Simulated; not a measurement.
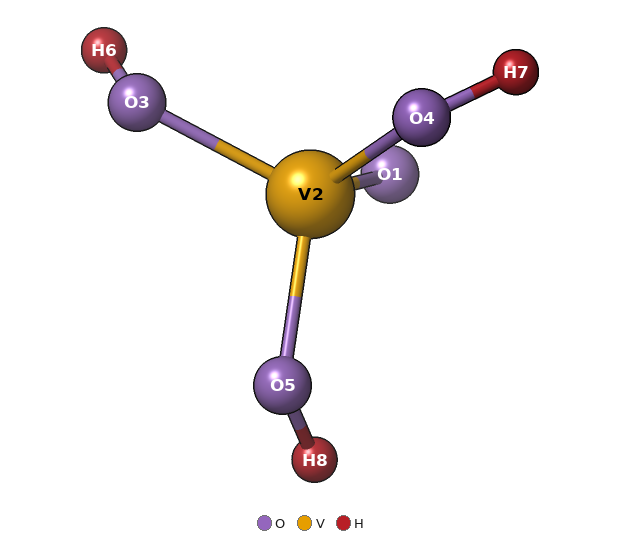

Atoms carry their numbers in the input. Charge 0, singlet. The computed structure is the end point of a PBE0-D4/def2-TZVP optimisation.

List the bonds and their lengths.

```json
{"bond": "O1–V2", "length (Å)": "1.556"}
{"bond": "V2–O3", "length (Å)": "1.764"}
{"bond": "V2–O4", "length (Å)": "1.764"}
{"bond": "V2–O5", "length (Å)": "1.764"}
{"bond": "O3–H6", "length (Å)": "0.961"}
{"bond": "O4–H7", "length (Å)": "0.961"}
{"bond": "O5–H8", "length (Å)": "0.961"}
```

A run of the PBE0-D4/def2-TZVP relaxation behind this (8 atoms in its input) took 22 s of wall time on 4 threads of Arm Neoverse V2. The host was shared, so the time is rough. The program was a development build.
